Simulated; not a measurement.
# GaClO: single-point calculation

- system: GaClO
- method: HF/def2-TZVPP, RHF

The geometry was optimised with PBE0/def2-SVP.

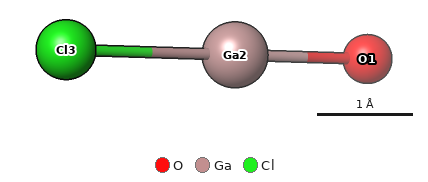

The structure as given in the input (ball-and-stick view, seen at a tilt; atoms are numbered from 1 in the order of the input). Sticks mark near contacts.

The input:
```yaml
crystal:
  periodic: [false, false, false]
  atoms:
    - symbol: O
      position_ang: [-1.721621, 0.326861, -0.373572]
    - symbol: Ga
      position_ang: [-0.346319, -0.440146, 0.101544]
    - symbol: Cl
      position_ang: [1.409741, -1.417415, 0.707429]
basis:
  gaussian:
    orbitals: def2-TZVPP
hamiltonian:
  xc: hf
```

Hardware: 1 thread of Arm Neoverse V1, 24 GiB of memory available, shared host.

Run as:
```bash
dft run molecule.yaml --threads 1 --pin off --max-ram 3480MiB --events-out events.jsonl --progress --plain --runs-dir runs
```

Log:
```
Functional definition: HF
  name "HF"
  exchange = exact_x
  correlation = 0
1029 factors; their error is unknown
mean field evaluation 1: about -66869.8453 eV, gradient 5.2e1 eV
mean field evaluation 2: about -66865.4402 eV, gradient 7.2e1 eV
mean field evaluation 4: about -66875.3859 eV, gradient 1.3e0 eV
mean field evaluation 8: about -66875.3908 eV, gradient 3.8e-2 eV
mean field -66876.35252530 eV, -2457.6606248849 hartree, gradient 7.9e-6 eV, S^2 0.000000; 0 other end points of the search recorded, 0 dependent functions left out
reference -66876.35252530 eV, -2457.6606248849 hartree; 28, 28 occupied and 93, 93 virtual orbitals, 1029 factors
Total energy: -66876.35252530 eV, -2457.6606248849 hartree
```

Key numbers:

| quantity | value |
| --- | --- |
| outcome | converged |
| total energy | −2457.660625 hartree |
| basis functions | 121 |
| SCF solution under orbital rotations | stable |
| wall time | 1.5 s |
| peak memory | 0.21 GiB |
